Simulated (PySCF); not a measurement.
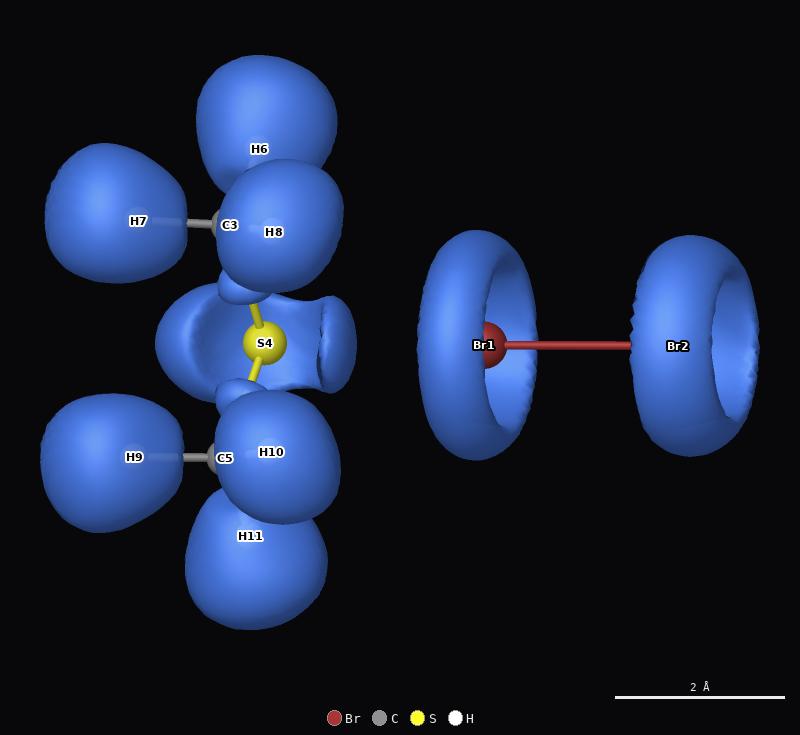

The picture shows: Br2···C2H6S (SMILES BrBr.CSC). Isosurface of the electron localisation function at 0.85 (blue), seen across its widest extent. Core shells and regions of very low density are left out.

Geometry: PBE0-D3(BJ)/def2-SVPD.

Level of theory: wB97M-D3(BJ)/def2-SVPD, SCF density, gas phase (PySCF).

```csv
atom,x (Å),y (Å),z (Å)
Br,1.3119,0.0972,0.0106
Br,-0.8070,-1.0743,0.1814
C,3.6839,1.7489,1.7415
S,3.5651,1.5343,-0.0421
C,2.7941,3.0943,-0.5041
H,4.0498,0.8014,2.1559
H,4.3913,2.5532,1.9839
H,2.6925,1.9645,2.1620
H,3.4724,3.9321,-0.2936
H,1.8447,3.2201,0.0337
H,2.5929,3.0479,-1.5815
```

Question: What do the ELF domains correspond to?

Answer: The ELF exceeds this value in two regions between bonded C–S atoms (shared pairs), six regions around hydrogen nuclei, one ring or bowl of non-bonding electrons around Br, one lobe on S, pointing away from the bonds (lone pairs, which may merge into one lobe) and one region wrapped around Br (its lone pairs, merged into a ring or cap).

Values along some short contacts:
S4···Br1 (2.67 Å): the ELF peaks at about 0.95 in the valence shell of S, 0.9 Å from its nucleus, and is about 0.35 at the midpoint. C–S (1.80 Å): the ELF peaks at about 0.95 between the atoms, as expected for localised, covalent bonding.

Run time: the PySCF run behind this (11 atoms in its input) needed 52 s (wall time) on one thread of AMD EPYC 7R43, with a peak memory of 0.85 GiB. The host was shared with other jobs.
